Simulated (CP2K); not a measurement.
# C4H10Zn (diethylzinc (DEZ)) at B3LYP/6-31G(d) (spherical functions)

Aim: the energy change on altering one bond length of C4H10Zn (diethylzinc (DEZ)) at B3LYP/6-31G* (spherical functions), from 2 runs. 

The calculation is run with CP2K 2026.2.

5 further runs of the same task are left out: 4 that didn't finish, 1 set aside as unsound or not needed.

## 1. Starting point

C4H10Zn has 15 atoms, charge 0, and is taken as a singlet. SMILES: `CC[Zn]CC`. The shape is that of a PBE0-D4/def2-TZVP optimisation.

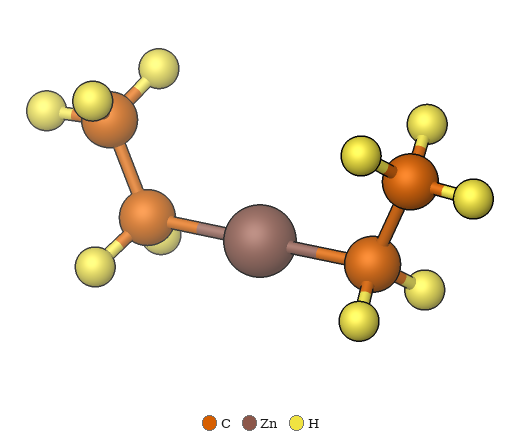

The structure, seen from a chosen angle (carbon orange, zinc brown, hydrogen yellow).

## 2. A single-point energy at B3LYP/6-31G(d) (spherical functions)

Input file qs.inp:

```
&GLOBAL
  PROJECT qs
  RUN_TYPE ENERGY
  PRINT_LEVEL MEDIUM
&END GLOBAL
&FORCE_EVAL
  METHOD QS
  &DFT
    BASIS_SET_FILE_NAME ./6_31gs.basis
    POTENTIAL_FILE_NAME POTENTIAL
    &QS
      METHOD GAPW
      EPS_DEFAULT 1.0E-10
    &END QS
    &MGRID
      CUTOFF 280
      REL_CUTOFF 50
      NGRIDS 4
    &END MGRID
    &POISSON
      PERIODIC NONE
      POISSON_SOLVER MULTIPOLE
    &END POISSON
    &SCF
      SCF_GUESS ATOMIC
      EPS_SCF 1.0E-06
      MAX_SCF 30
      &OT
        MINIMIZER DIIS
        PRECONDITIONER FULL_ALL
      &END OT
      &OUTER_SCF
        EPS_SCF 1.0E-06
        MAX_SCF 5
      &END OUTER_SCF
    &END SCF
    &XC
      &XC_FUNCTIONAL
        &HYB_GGA_XC_B3LYP
        &END HYB_GGA_XC_B3LYP
      &END XC_FUNCTIONAL
      &HF
        FRACTION 0.2
        &SCREENING
          EPS_SCHWARZ 1.0E-10
        &END SCREENING
        &MEMORY
          MAX_MEMORY 1050
        &END MEMORY
      &END HF
    &END XC
    &PRINT
      &MOMENTS
        PERIODIC F
        REFERENCE COM
        MAX_MOMENT 1
      &END MOMENTS
      &MO_CUBES
        NLUMO 1
        NHOMO -1
        WRITE_CUBE F
      &END MO_CUBES
      &LOWDIN ON
      &END LOWDIN
      &HIRSHFELD OFF
      &END HIRSHFELD
      &MO_MOLDEN ON
        NDIGITS 8
        NLUMO 1
      &END MO_MOLDEN
    &END PRINT
  &END DFT
  &SUBSYS
    &CELL
      ABC 11.2 12.2 12.6
      PERIODIC NONE
    &END CELL
    &COORD
      SCALED T
      C    0.51948527   0.66322664   0.65574167
      C    0.59124687   0.55715533   0.64555913
      Zn   0.54502455   0.46158074   0.52768770
      C    0.49851295   0.36626025   0.40971468
      C    0.39514509   0.40816107   0.34165437
      H    0.42432366   0.64735369   0.66768690
      H    0.54939688   0.71318811   0.72293690
      H    0.52705491   0.71441844   0.58480595
      H    0.58435134   0.50953566   0.71908690
      H    0.68640759   0.57615205   0.63680119
      H    0.47635491   0.28558156   0.44257262
      H    0.57754777   0.35296270   0.36002817
      H    0.41547812   0.48726434   0.30503373
      H    0.37326295   0.35147910   0.27706310
      H    0.31359241   0.41940697   0.38813452
    &END COORD
    &KIND C
      BASIS_SET 6-31Gs
      POTENTIAL ALL
      LEBEDEV_GRID 194
      RADIAL_GRID 100
    &END KIND
    &KIND Zn
      BASIS_SET 6-31Gs
      POTENTIAL ALL
      LEBEDEV_GRID 194
      RADIAL_GRID 100
    &END KIND
    &KIND H
      BASIS_SET 6-31Gs
      POTENTIAL ALL
      LEBEDEV_GRID 194
      RADIAL_GRID 100
    &END KIND
  &END SUBSYS
&END FORCE_EVAL
```

Started as:

```bash
$ OMP_NUM_THREADS=1 cp2k.psmp -i qs.inp > qs.out 2>&1
```

Standard output, shortened:

```text
CP2K| version string:                                       CP2K version 2026.2
[...]
 GLOBAL| Method name                                                        CP2K
[...]
 GLOBAL| Run type                                                         ENERGY
[...]
 DFT| Spin restricted Kohn-Sham (RKS) calculation                            RKS
 DFT| Multiplicity                                                             1
[...]
 DFT| Charge                                                                   0
[...]
 FUNCTIONAL| HYB_GGA_XC_B3LYP:
[...]
 QS| Method:                                                                GAPW
[...]
 QS| Density cutoff [a.u.]:                                                140.0
[...]
 QS| Relative density cutoff [a.u.]:                                        25.0
[...]
                             - Atoms:                                         15
[...]
                             - Spherical basis functions:                    110
[...]
 Number of electrons:                                                         64
[...]
     1 OT DIIS     0.15E+00   12.6     0.42754732     -1861.9263525812 -1.86E+03
[...]
     8 OT DIIS     0.15E+00    2.7     0.00000036     -1937.5464814292 -1.68E-09
  *** SCF run converged in     8 steps ***
[...]
  Overlap energy of the core charge distribution:               0.00000780856808
  Self energy of the core charge distribution:               -877.27723370163517
  Core Hamiltonian energy:                                  -1090.68055054031356
  Hartree energy:                                             149.90428319396250
  Exchange-correlation energy:                                -17.51420889014552
  Hartree-Fock Exchange energy:                               -18.77810327606768
[...]
                     Mulliken Population Analysis
 #  Atom  Element  Kind  Atomic population                           Net charge
       1     C        1          6.422746                             -0.422746
       2     C        1          6.533517                             -0.533517
       3     Zn       2         29.522155                              0.477845
       4     C        1          6.533562                             -0.533562
       5     C        1          6.422695                             -0.422695
       6     H        3          0.857413                              0.142587
       7     H        3          0.862855                              0.137145
       8     H        3          0.857457                              0.142543
       9     H        3          0.852367                              0.147633
      10     H        3          0.852588                              0.147412
      11     H        3          0.852478                              0.147522
      12     H        3          0.852465                              0.147535
[...]
  Dipole moment [Debye]
    X=  0.1367560E+00 Y= -0.1289593E+00 Z=  0.5265218E-01  Total=      0.1952049
[...]
 HOMO - LUMO gap [eV] :    5.923103
 ENERGY| Total FORCE_EVAL ( QS ) energy [hartree]          -1937.546481429219966
[...]
```

Wall time 1.9 min (1 thread of Arm Neoverse V1, shared host); peak memory 0.92 GiB.

## 3. The distorted shape

Input file gas.inp:

```
&GLOBAL
    PROJECT_NAME gas
    RUN_TYPE ENERGY
    PRINT_LEVEL MEDIUM
&END

&FORCE_EVAL
    METHOD Quickstep
    &DFT
        BASIS_SET_FILE_NAME ./6_31gs.basis
        POTENTIAL_FILE_NAME POTENTIAL
        CHARGE 0
        MULTIPLICITY 1
        &QS
            METHOD GAPW
            EPS_DEFAULT 1.0E-10
        &END
        ! plane-wave cutoff in Ry
        &MGRID
            CUTOFF 280
            REL_CUTOFF 50
            NGRIDS 4
        &END
        &POISSON
            PERIODIC NONE
            POISSON_SOLVER MULTIPOLE
        &END
        ! self-consistent field
        &SCF
            SCF_GUESS ATOMIC
            EPS_SCF 1.0E-06
            MAX_SCF 40
            &OT ON
                MINIMIZER DIIS
                PRECONDITIONER FULL_ALL
            &END
            &OUTER_SCF
                EPS_SCF 1.0E-06
                MAX_SCF 8
            &END
        &END
        ! functional
        &XC
            &XC_FUNCTIONAL
                &HYB_GGA_XC_B3LYP
                &END
            &END
            ! exact exchange
            &HF
                FRACTION 0.2
                &SCREENING
                    EPS_SCHWARZ 1.0E-10
                    SCREEN_ON_INITIAL_P F
                &END
                &INTERACTION_POTENTIAL
                    POTENTIAL_TYPE COULOMB
                &END
                &MEMORY
                    MAX_MEMORY 1050
                &END
            &END
        &END
        ! extra output
        &PRINT
            &MOMENTS
                PERIODIC F
                REFERENCE COM
                MAX_MOMENT 1
            &END
            &MO_CUBES
                NLUMO 3
                NHOMO -1
                WRITE_CUBE F
            &END
            &LOWDIN ON
            &END
            &HIRSHFELD OFF
            &END
        &END
    &END
    &SUBSYS
        ! box in angstrom
        &CELL
            ABC [angstrom] 11.2 12.2 12.6
            PERIODIC NONE
        &END
        &COORD
            UNIT bohr
            C     -1.5627166     4.1099181     4.8350854
            C     -0.0438870     1.6644802     4.5926335
            Zn    -1.0221793    -0.5389593     1.7860501
            C     -2.0065943    -2.7365407    -1.0229522
            C     -4.1943681    -1.7705316    -2.6435058
            H     -3.5768056     3.7439726     5.1195081
            H     -0.9296394     5.2617629     6.4350409
            H     -1.4025056     5.2901277     3.1460671
            H     -0.1898305     0.5666249     6.3433703
            H      1.9701831     2.1024431     4.3841022
            H     -2.4755677    -4.5965604    -0.2405867
            H      1.6734848    -3.4109934    -3.6256852
            H     -3.7640207     0.0531674    -3.5154632
            H     -4.6575022    -3.0773151    -4.1814594
            H     -5.9204250    -1.5112612    -1.5367876
        &END
        &TOPOLOGY
            &CENTER_COORDINATES
            &END
        &END
        &KIND C
            BASIS_SET 6-31Gs
            POTENTIAL ALL
            LEBEDEV_GRID 194
            RADIAL_GRID 100
        &END
        &KIND Zn
            BASIS_SET 6-31Gs
            POTENTIAL ALL
            LEBEDEV_GRID 194
            RADIAL_GRID 100
        &END
        &KIND H
            BASIS_SET 6-31Gs
            POTENTIAL ALL
            LEBEDEV_GRID 194
            RADIAL_GRID 100
        &END
    &END
&END
```

Started as:

```bash
$ OMP_NUM_THREADS=1 cp2k.psmp gas.inp > gas.out
```

Standard output, shortened:

```text
CP2K| version string:                                       CP2K version 2026.2
[...]
 GLOBAL| Method name                                                        CP2K
[...]
 GLOBAL| Run type                                                         ENERGY
[...]
 DFT| Spin restricted Kohn-Sham (RKS) calculation                            RKS
 DFT| Multiplicity                                                             1
[...]
 DFT| Charge                                                                   0
[...]
 FUNCTIONAL| HYB_GGA_XC_B3LYP:
[...]
 QS| Method:                                                                GAPW
[...]
 QS| Density cutoff [a.u.]:                                                140.0
[...]
 QS| Relative density cutoff [a.u.]:                                        25.0
[...]
                             - Atoms:                                         15
[...]
                             - Spherical basis functions:                    110
[...]
 Number of electrons:                                                         64
[...]
     1 OT DIIS     0.15E+00   12.3     0.44782270     -1856.9969798909 -1.86E+03
[...]
    32 OT DIIS     0.15E+00    2.7     0.00000046     -1937.3856864071 -3.13E-09
  *** SCF run converged in    32 steps ***
[...]
  Overlap energy of the core charge distribution:               0.00000706264499
  Self energy of the core charge distribution:               -877.27723370163517
  Core Hamiltonian energy:                                  -1091.05605798093984
  Hartree energy:                                             150.26724524048481
  Exchange-correlation energy:                                -17.36063110870864
  Hartree-Fock Exchange energy:                               -18.72980346853390
[...]
  Dipole moment [Debye]
    X= -0.1976032E+01 Y=  0.5518805E+00 Z=  0.1424718E+01  Total=      2.4978177
[...]
 HOMO - LUMO gap [eV] :    3.443192
 ENERGY| Total FORCE_EVAL ( QS ) energy [hartree]          -1937.385686407064213
[...]
```

Run time: 3.5 min. Hardware: 1 thread of Arm Neoverse V1, shared host; peak memory 0.92 GiB.

## 4. Summary of results

Level: B3LYP/6-31G* (spherical functions).

```
                                                          quantity           value
                                         first shape: total energy  -1937.54648 Eh
                                        first shape: dipole moment          0.20 D
                                          first shape: HOMO energy        -6.03 eV
                                          first shape: LUMO energy        -0.11 eV
                                        first shape: HOMO–LUMO gap         5.92 eV
                                     distorted shape: total energy  -1937.38569 Eh
                                    distorted shape: dipole moment          2.50 D
                                      distorted shape: HOMO energy        -5.91 eV
                                      distorted shape: LUMO energy        -2.47 eV
                                    distorted shape: HOMO–LUMO gap         3.44 eV
energy change with the C4–H12 bond stretched from 1.096 to 2.412 Å        4.375 eV
```

**Reading.** One bond (distorted shape) is far stretched, which a spin-restricted single reference describes badly; a broken-symmetry solution may lie lower. With the C4–H12 bond stretched from 1.096 to 2.412 Å the energy rises by 4.38 eV (101 kcal/mol). The first shape isn't relaxed at this level, so the change isn't measured from a minimum. A restricted reference can't describe the breaking bond well at this length.
